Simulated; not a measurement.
CH$_{4}$F$_{2}$Ge

```xyz
8

Ge    0.0543    0.0680   -0.0416
F    -0.2670   -0.1662    1.6667
H     1.5889    0.0094   -0.2303
C    -0.9327    1.6227   -0.6528
H    -2.0104    1.4690   -0.4513
H    -0.5849    2.5260   -0.1143
H    -0.7807    1.7643   -1.7408
F    -0.6138   -1.3589   -0.8124
```

The calculation used an electronic-structure code, RKS PBE/def2-SVP.

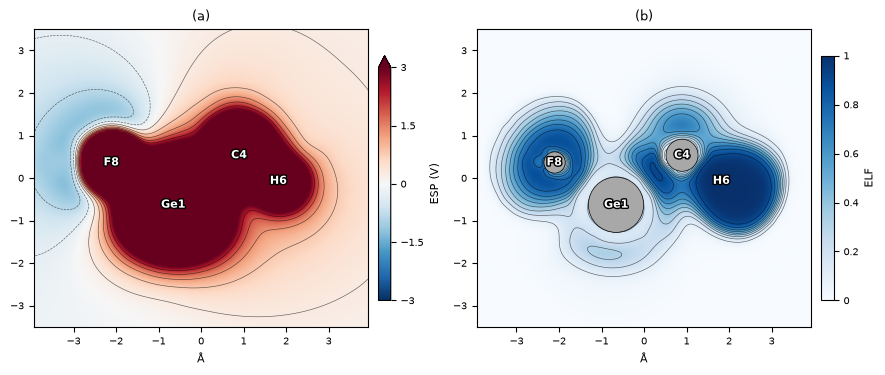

Figure 1. (a) molecular electrostatic potential; (b) electron localisation function on the plane of atoms C4, Ge1 and F8. Grey discs cover the atomic cores in the ELF map.

> What does the map show?

- The plane passes through Ge, C, H and F nuclei.
- Ge–F (1.75 Å): the ELF peaks at about 0.80 in the valence shell of F, 0.5 Å from its nucleus, and is about 0.25 at the midpoint.
- C–Ge (1.94 Å): the ELF peaks at about 0.90 in the valence shell of C, 0.7 Å from its nucleus, and is about 0.70 at the midpoint.
- C–H (1.11 Å): the ELF climbs to about 1 towards the hydrogen, as it does in any bond to H (a covalent bond by its length).
- The ELF also peaks beside F8, away from the bonds: lone-pair regions.
- In this plane, outside the dense part of the molecule, the potential is most negative (−1.3 V) near F8.

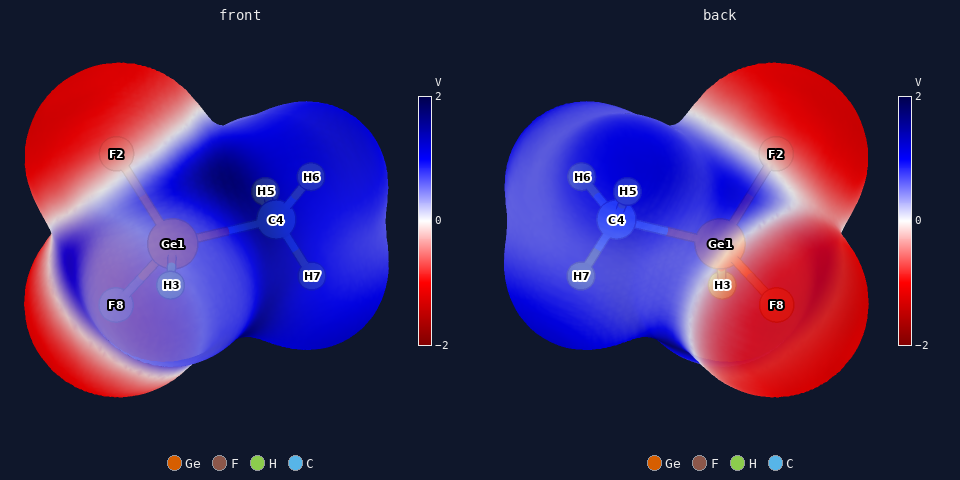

Figure 2. The electrostatic potential painted on the density surface at 0.002 e/bohr³, seen from the front and from behind; red is negative and blue positive.

> Describe the electrostatic potential map.

The most negative region (about −1.2 V) lies over F2 and F8, the most positive (about +1.8 V) over Ge1.

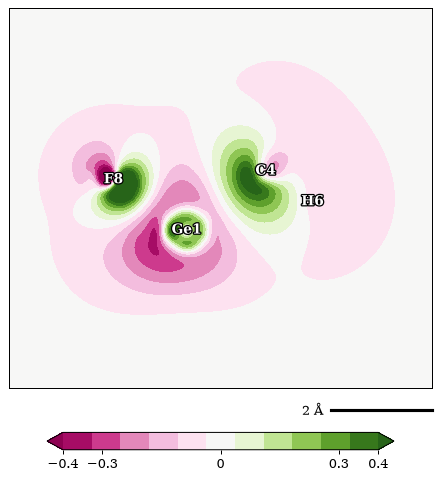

Figure 3. The LUMO on the plane of atoms C4, Ge1 and F8 (values in Å⁻³ᐟ²; the overall sign is arbitrary).

> Where does this orbital lie, and at what energy?

By Hirshfeld shares it lies mainly on Ge1 (about 40 %), H3 (about 15 %), F2 (about 15 %), F8 (about 15 %) and C4 (about 10 %). Its energy is −0.24 eV.

Cost: the PBE/def2-SVP relaxation behind this (8 atoms in its input) took 40 s of wall time on one thread of Arm Neoverse V1, with a peak memory of 0.12 GiB. Launch command: `dft run input.yaml --threads 1 --pin off --max-ram 2048MiB --backend cpu --events-out ev --progress --plain --runs-dir out`. The host was shared, and the program was a development build.
